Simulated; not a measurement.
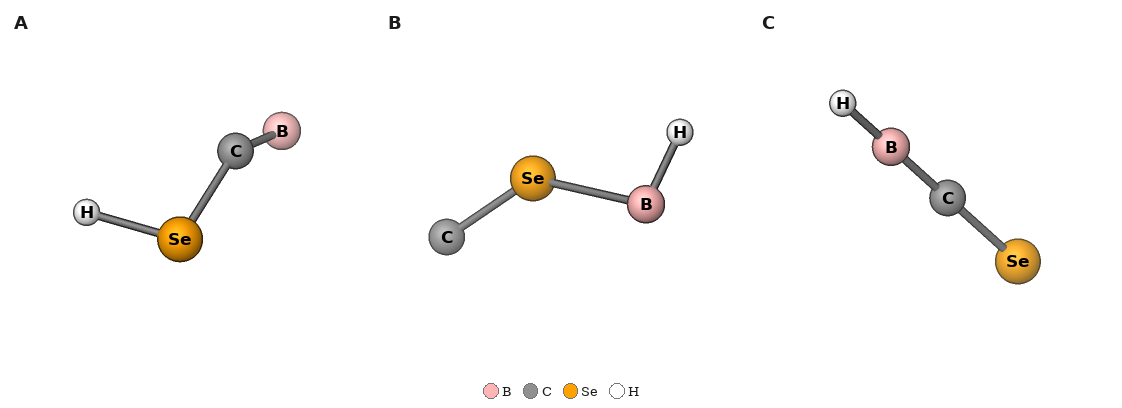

3 stationary structures of one formula. Geometries: PBE0-D4/def2-TZVP. Electronic energies: ωB97M-V/def2-TZVPP, without zero-point energy. No frequency run is at hand to confirm each as a minimum.

Question: Which is lowest in energy, and by how much?

Answer: C is lowest (C∞v); A lies 2.762 eV above it (C1), B lies 4.004 eV above it (Cs).

Timing: 3 timed runs behind this (wB97M-V/def2-TZVPP; inputs of 4 atoms) took 6 s to 5.9 min of wall time each, on 2 threads of Arm Neoverse V1. The hosts were shared, so the times are rough. The program was a development build.
